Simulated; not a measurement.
# The potential across Te/Mo(110)

A slab of Te/Mo(110) between vacuum on both sides (PBE, 6 × 6 k-points in the plane). The curve is the electrostatic potential energy of an electron, averaged over planes parallel to the surface; zero is the Fermi level.

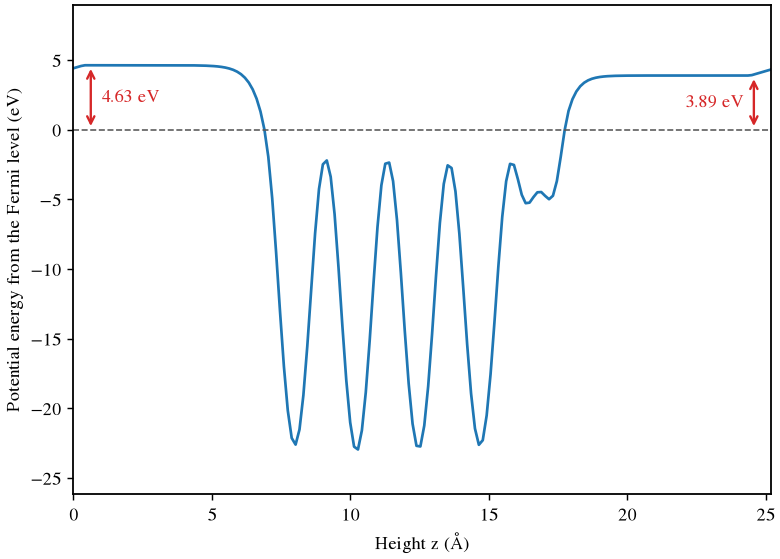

Away from the slab the potential is flat, and its height above the Fermi level is the work function: 3.89 eV on the upper face and 4.63 eV on the lower one. The difference of 0.74 eV is the step that the slab's dipole makes between its two sides. The kink at the cell's edge is the counter-step of the dipole correction. There is one Te atom to 14.0 Å² of surface. Te sits on the upper face alone. The lower face is bare. Near the atoms the curve depends on how their cores are smoothed; only its flat parts count here. With so few layers the work function can still change by about a tenth of an eV as the slab grows.

Unless a measurement is named, the values are calculated.

Measured cost: 84 s on 4 threads of Arm Neoverse V1, shared host (SCF, PBE, TeMo8, 18 atoms, k-mesh 6×6×1, cutoff 420 eV).
